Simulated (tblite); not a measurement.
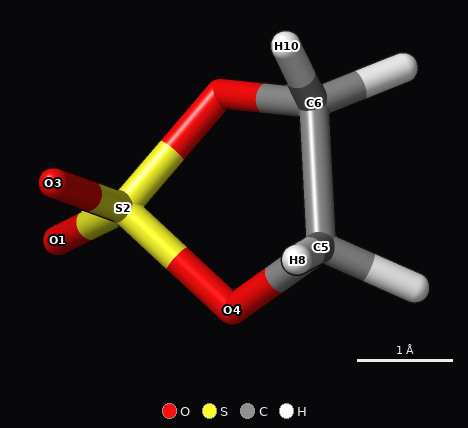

*The structure as given in the input (stick view, seen at a tilt; atoms are numbered from 1 in the order of the input).*

Bond lengths as drawn: C–C 1.56 Å, C–H 1.09 Å, C–O 1.41 Å and O–S 1.41 to 1.61 Å.

**Molecular dynamics of C2H4O4S (part 1 of 2)**

The run: molecular dynamics of C2H4O4S (ethylene sulfate). Method and program: GFN2-xTB Langevin dynamics, gas phase (tblite 0.8.0).

Some settings of this run were made unusual or wrong on purpose.

Input file
```
{"job": {"dt": 0.01, "steps": 8000, "equilibration": 400, "friction": 0.005, "h_mass": 4.0, "temperature": 300, "xc": "GFN2-xTB", "basis": "xTB", "kind": "md"}, "charge": 0, "multiplicity": 1}
O     -2.338864    -0.239648    -1.451700
S     -1.380093    -0.314535    -0.422182
O     -1.715010    -0.919995     0.817038
O     -0.009546    -0.955139    -0.962508
C      1.001903    -0.496498    -0.100550
C      0.525798     0.883557     0.441812
O     -0.730654     1.127354    -0.139986
H      1.132981    -1.207786     0.720562
H      1.921435    -0.421076    -0.683863
H      0.425954     0.854724     1.531166
H      1.187793     1.699722     0.146357
```

The first line tells a small driver script what to run in tblite; the rest is the geometry in Å.

Launched with:
```bash
OMP_NUM_THREADS=1 python <driver script> task.json out
```

The program's output
```
t/fs     T/K   E - E0/eV
     0.0    300.0     0.0000
     3.5    208.4     0.1385
     7.0    107.9     0.2805
    10.5    117.0     0.2857
    14.0    124.1     0.2754
    17.5    157.1     0.2109
    21.0    194.0     0.1791
    24.5    148.9     0.2543
    28.0    193.4     0.1798
    31.5    247.5     0.1078
    35.0    184.0     0.1631
    38.5    173.2     0.2067
    42.0    175.0     0.2021
    45.5    184.3     0.1958
    49.0    220.3     0.1436
    52.5    217.7     0.1476
    56.0    166.8     0.2492
    59.5    191.3     0.2201
    63.0    252.4     0.1489
    66.5    213.5     0.2284
    70.0    213.8     0.2569
    73.5    223.5     0.2478
    77.0    224.5     0.2507
    80.5    270.5     0.2265
    84.0    270.6     0.2104
```

Trajectory as extended XYZ (Å, eV, eV/Å), 25 frames, from step=0 to step=8400
```
11
Properties=species:S:1:pos:R:3:forces:R:3 step=0 time_fs=0.0 energy=-703.79030 temperature=300.0
O    -2.3389   -0.2396   -1.4517   -0.0020  -0.0010  -0.0010
S    -1.3801   -0.3145   -0.4222    0.0010   0.0010  -0.0010
O    -1.7150   -0.9200    0.8170    0.0000  -0.0010   0.0000
O    -0.0095   -0.9551   -0.9625   -0.0010   0.0000   0.0010
C     1.0019   -0.4965   -0.1006    0.0010   0.0020   0.0000
C     0.5258    0.8836    0.4418    0.0000   0.0020   0.0020
O    -0.7307    1.1274   -0.1400    0.0010  -0.0010   0.0030
H     1.1330   -1.2078    0.7206   -0.0010   0.0020   0.0010
H     1.9214   -0.4211   -0.6839    0.0010  -0.0010  -0.0020
H     0.4260    0.8547    1.5312   -0.0030  -0.0020  -0.0030
H     1.1878    1.6997    0.1464    0.0020  -0.0010  -0.0010
11
Properties=species:S:1:pos:R:3:forces:R:3 step=350 time_fs=3.5 energy=-703.65185 temperature=208.4
O    -2.3221   -0.2231   -1.4556   -0.6450  -0.1690  -0.4980
S    -1.3894   -0.3165   -0.4204    0.6580  -0.2790   1.1580
O    -1.7245   -0.9194    0.8398    0.2050   0.3730  -0.9240
O    -0.0037   -0.9519   -0.9591   -0.0300  -0.1750   0.0350
C     1.0267   -0.5042   -0.1003   -0.7210   1.3180  -1.3830
C     0.5501    0.8573    0.4541   -1.3650   0.5980  -0.6120
O    -0.7490    1.1203   -0.1644    1.2440  -0.1770   0.7430
H     1.1251   -1.1633    0.6967    0.4410  -1.3950   1.2960
H     1.9275   -0.3776   -0.7055    0.0050  -0.2370   0.0920
H     0.3985    0.8459    1.5336    0.0890  -0.0390   0.0040
H     1.1841    1.6785    0.1407    0.1190   0.1810   0.0880
11
Properties=species:S:1:pos:R:3:forces:R:3 step=700 time_fs=7.0 energy=-703.50978 temperature=107.9
O    -2.3076   -0.2080   -1.4620   -1.0130  -0.3170  -0.7220
S    -1.3967   -0.3210   -0.4170    1.1230  -0.2480   1.5810
O    -1.7331   -0.9160    0.8551    0.2800   0.4820  -1.3490
O     0.0011   -0.9493   -0.9591   -0.0330  -0.2810   0.0610
C     1.0457   -0.5028   -0.1101   -1.1950   1.1640  -1.0730
C     0.5671    0.8393    0.4596   -2.1320   1.0120  -0.5950
O    -0.7588    1.1138   -0.1785    1.8070  -0.2480   1.1260
H     1.1228   -1.1549    0.6999    0.6070  -1.3970   1.0790
H     1.9327   -0.3389   -0.7155    0.1450  -0.4160   0.0160
H     0.3744    0.8333    1.5424    0.2540  -0.0370  -0.3290
H     1.1828    1.6645    0.1317    0.1570   0.2850   0.2050
11
Properties=species:S:1:pos:R:3:forces:R:3 step=1050 time_fs=10.5 energy=-703.50461 temperature=117.0
O    -2.3007   -0.1952   -1.4728   -0.6980  -0.4820  -0.2040
S    -1.3996   -0.3269   -0.4091    1.0090   0.1680   0.6100
O    -1.7385   -0.9053    0.8601    0.1630   0.2300  -1.0570
O     0.0060   -0.9480   -0.9593   -0.0620  -0.3490   0.0300
C     1.0529   -0.4886   -0.1279   -1.2090  -0.4870   0.8410
C     0.5663    0.8291    0.4622   -2.0790   1.4210  -0.5180
O    -0.7564    1.1057   -0.1817    1.7750  -0.1620   1.1990
H     1.1373   -1.1851    0.7306    0.5030  -0.0430  -0.5980
H     1.9440   -0.3156   -0.7117    0.2450  -0.4520  -0.1500
H     0.3566    0.8146    1.5501    0.3770   0.0060  -0.5720
H     1.1868    1.6578    0.1234   -0.0240   0.1510   0.4200
11
Properties=species:S:1:pos:R:3:forces:R:3 step=1400 time_fs=14.0 energy=-703.51493 temperature=124.1
O    -2.3018   -0.1843   -1.4897    0.0890  -0.6360   0.8490
S    -1.3999   -0.3316   -0.4006    0.5130   0.6970  -1.2890
O    -1.7410   -0.8907    0.8565   -0.1150  -0.2300  -0.2650
O     0.0071   -0.9500   -0.9584   -0.0810  -0.4130   0.0430
C     1.0498   -0.4783   -0.1376   -0.7550  -1.3520   1.5360
C     0.5481    0.8303    0.4593   -1.4090   1.1400  -0.4460
O    -0.7405    1.0929   -0.1767    1.1350   0.2020   0.9010
H     1.1627   -1.2158    0.7482    0.3190   0.7300  -1.3750
H     1.9556   -0.3105   -0.7140   -0.0120  -0.4370  -0.0670
H     0.3445    0.7941    1.5417    0.3790   0.0650  -0.3600
H     1.1883    1.6468    0.1265   -0.0630   0.2340   0.4730
11
Properties=species:S:1:pos:R:3:forces:R:3 step=1750 time_fs=17.5 energy=-703.57940 temperature=157.1
O    -2.3032   -0.1784   -1.4976    0.4530  -0.6450   1.3160
S    -1.4010   -0.3328   -0.3964    0.4730   0.9710  -2.4170
O    -1.7471   -0.8787    0.8508   -0.3310  -0.5750   0.3930
O     0.0081   -0.9562   -0.9589   -0.1560  -0.3790   0.2230
C     1.0450   -0.4803   -0.1327   -0.2360  -1.2090   1.0160
C     0.5197    0.8393    0.4573   -0.1020   0.3290  -0.2830
O    -0.7156    1.0835   -0.1648   -0.1340   0.5710   0.2650
H     1.2002   -1.2275    0.7272    0.0990   0.7610  -1.1500
H     1.9629   -0.3186   -0.7207   -0.3950  -0.3490   0.1320
H     0.3476    0.7819    1.5306    0.2520   0.0760   0.1270
H     1.1822    1.6352    0.1405    0.0780   0.4500   0.3770
11
Properties=species:S:1:pos:R:3:forces:R:3 step=2100 time_fs=21.0 energy=-703.61119 temperature=194.0
O    -2.2995   -0.1789   -1.4941    0.1530  -0.4940   0.8910
S    -1.4042   -0.3294   -0.4002    0.9510   0.8200  -1.9370
O    -1.7569   -0.8692    0.8472   -0.3590  -0.6040   0.4310
O     0.0070   -0.9638   -0.9568   -0.2780  -0.3040   0.4220
C     1.0428   -0.4922   -0.1203   -0.0900  -0.1070  -0.3540
C     0.4940    0.8531    0.4549    1.4420  -0.6570   0.1330
O    -0.6935    1.0825   -0.1489   -1.6900   0.8140  -0.6130
H     1.2467   -1.2193    0.6723   -0.0090   0.0320  -0.0360
H     1.9557   -0.3333   -0.7338   -0.5510  -0.1790   0.2220
H     0.3579    0.7746    1.5199    0.1090   0.0510   0.6440
H     1.1695    1.6367    0.1625    0.3210   0.6280   0.1980
11
Properties=species:S:1:pos:R:3:forces:R:3 step=2450 time_fs=24.5 energy=-703.53604 temperature=148.9
O    -2.2929   -0.1819   -1.4885   -0.4740  -0.2890  -0.0170
S    -1.4041   -0.3238   -0.4124    1.3780   0.3600  -0.2680
O    -1.7718   -0.8634    0.8445   -0.1430  -0.3210  -0.1860
O     0.0031   -0.9726   -0.9541   -0.4080  -0.2310   0.5320
C     1.0421   -0.5053   -0.1139   -0.5920   1.4450  -1.8130
C     0.4812    0.8619    0.4564    2.4490  -1.1420   0.5860
O    -0.6824    1.0892   -0.1376   -2.5590   0.7990  -1.1580
H     1.2923   -1.2058    0.6104    0.1690  -1.2260   1.5120
H     1.9243   -0.3482   -0.7532   -0.2090   0.0690   0.0140
H     0.3694    0.7673    1.5244    0.0200   0.0380   0.6730
H     1.1606    1.6529    0.1846    0.3690   0.4980   0.1240
11
Properties=species:S:1:pos:R:3:forces:R:3 step=2800 time_fs=28.0 energy=-703.61052 temperature=193.4
O    -2.2880   -0.1841   -1.4852   -0.9650  -0.1370  -0.8080
S    -1.3973   -0.3171   -0.4268    1.2800  -0.0350   1.3650
O    -1.7900   -0.8589    0.8394    0.1850   0.0190  -0.8770
O    -0.0056   -0.9828   -0.9501   -0.4080  -0.1420   0.5110
C     1.0339   -0.5047   -0.1226   -0.4360   1.1170  -1.2380
C     0.4929    0.8606    0.4677    1.6930  -0.9570   0.3940
O    -0.6859    1.0996   -0.1384   -1.7950   0.4860  -0.7850
H     1.3358   -1.2197    0.5855   -0.0580  -0.8990   1.2820
H     1.8916   -0.3585   -0.7742    0.1630   0.2840  -0.2680
H     0.3765    0.7653    1.5452   -0.0030   0.0180   0.2880
H     1.1541    1.6762    0.2045    0.3450   0.2460   0.1360
11
Properties=species:S:1:pos:R:3:forces:R:3 step=3150 time_fs=31.5 energy=-703.68254 temperature=247.5
O    -2.2888   -0.1874   -1.4885   -0.7610  -0.0900  -0.8020
S    -1.3843   -0.3078   -0.4362    0.2700  -0.2350   1.7880
O    -1.8101   -0.8513    0.8297    0.4800   0.2350  -1.1990
O    -0.0178   -0.9950   -0.9424   -0.2250  -0.0220   0.4740
C     1.0251   -0.4939   -0.1362    0.0960  -0.4430   0.2350
C     0.5167    0.8482    0.4818    0.4210  -0.1140   0.0450
O    -0.6989    1.1131   -0.1463   -0.3070   0.0740  -0.0250
H     1.3788   -1.2597    0.5873   -0.6320   0.4250   0.0730
H     1.8574   -0.3585   -0.7981    0.5650   0.4080  -0.5460
H     0.3854    0.7596    1.5729   -0.0120   0.0030  -0.2600
H     1.1594    1.7009    0.2266    0.1050  -0.2420   0.2170
11
Properties=species:S:1:pos:R:3:forces:R:3 step=3500 time_fs=35.0 energy=-703.62719 temperature=184.0
O    -2.2937   -0.1918   -1.5008    0.0470  -0.1070  -0.0780
S    -1.3703   -0.2994   -0.4397   -1.2330  -0.1240   0.8790
O    -1.8271   -0.8414    0.8120    0.5610   0.1890  -0.9090
O    -0.0319   -1.0066   -0.9312    0.0980   0.0690   0.4170
C     1.0171   -0.4867   -0.1455    0.8750  -1.1890   0.5080
C     0.5412    0.8367    0.4955   -0.6630   0.5810  -0.2940
O    -0.7164    1.1261   -0.1521    0.9780  -0.2300   0.5650
H     1.4035   -1.2881    0.5865   -0.8670   1.0940  -0.5170
H     1.8420   -0.3474   -0.8344    0.2960   0.3280  -0.2590
H     0.3942    0.7544    1.5917   -0.0270  -0.0340  -0.5270
H     1.1697    1.7170    0.2520   -0.0650  -0.5760   0.2150
11
Properties=species:S:1:pos:R:3:forces:R:3 step=3850 time_fs=38.5 energy=-703.58365 temperature=173.2
O    -2.2992   -0.1956   -1.5151    0.7950  -0.1140   0.6010
S    -1.3621   -0.2934   -0.4403   -2.1690   0.2180  -0.3990
O    -1.8401   -0.8312    0.7900    0.4060  -0.0470  -0.1820
O    -0.0399   -1.0171   -0.9135    0.2030   0.0880   0.1710
C     1.0165   -0.4871   -0.1551    1.3980  -0.8830   0.1460
C     0.5608    0.8332    0.5064   -1.3870   0.6100  -0.7860
O    -0.7276    1.1382   -0.1558    1.7220  -0.4520   0.8550
H     1.3968   -1.2901    0.5691   -0.6350   1.0830  -0.5090
H     1.8411   -0.3225   -0.8805   -0.2380   0.1020   0.3030
H     0.3985    0.7444    1.5892   -0.0880  -0.0910  -0.2810
H     1.1786    1.7198    0.2854   -0.0080  -0.5140   0.0800
11
Properties=species:S:1:pos:R:3:forces:R:3 step=4200 time_fs=42.0 energy=-703.58820 temperature=175.0
O    -2.3003   -0.1989   -1.5235    1.0110  -0.0480   0.6900
S    -1.3634   -0.2876   -0.4422   -2.1010   0.5230  -1.1760
O    -1.8520   -0.8235    0.7672    0.0920  -0.3450   0.6900
O    -0.0456   -1.0274   -0.8898    0.1660   0.0490  -0.1960
C     1.0259   -0.4951   -0.1656    0.9540   0.3500  -0.3230
C     0.5702    0.8353    0.5120   -1.7350   0.0900  -1.0410
O    -0.7305    1.1458   -0.1537    2.0240  -0.5450   0.9030
H     1.3719   -1.2625    0.5407   -0.0190   0.3300   0.1090
H     1.8355   -0.2923   -0.9133   -0.3900  -0.1170   0.5150
H     0.4033    0.7312    1.5845   -0.1660  -0.1410  -0.0460
H     1.1918    1.7071    0.3223    0.1640  -0.1460  -0.1260
11
Properties=species:S:1:pos:R:3:forces:R:3 step=4550 time_fs=45.5 energy=-703.59453 temperature=184.3
O    -2.2952   -0.2011   -1.5287    0.6940   0.0840   0.2150
S    -1.3735   -0.2813   -0.4483   -1.2490   0.5950  -0.9280
O    -1.8652   -0.8176    0.7505   -0.1730  -0.4870   1.1650
O    -0.0509   -1.0361   -0.8642    0.1040   0.0170  -0.5540
C     1.0427   -0.5011   -0.1767   -0.1640   1.7500  -0.9260
C     0.5673    0.8399    0.5041   -1.6170  -0.5280  -0.7260
O    -0.7201    1.1497   -0.1413    1.7330  -0.5380   0.5870
H     1.3484   -1.2287    0.5146    0.7170  -0.7720   1.1040
H     1.8245   -0.2655   -0.9299   -0.2050  -0.2470   0.3630
H     0.4070    0.7136    1.5762   -0.1840  -0.1460  -0.0140
H     1.2056    1.6885    0.3469    0.3450   0.2710  -0.2870
```

The tblite run behind this (11 atoms in its input) needed 45 s of wall time on one thread of Arm Neoverse N1, with a peak memory of 0.46 GiB. The host was shared with other jobs.
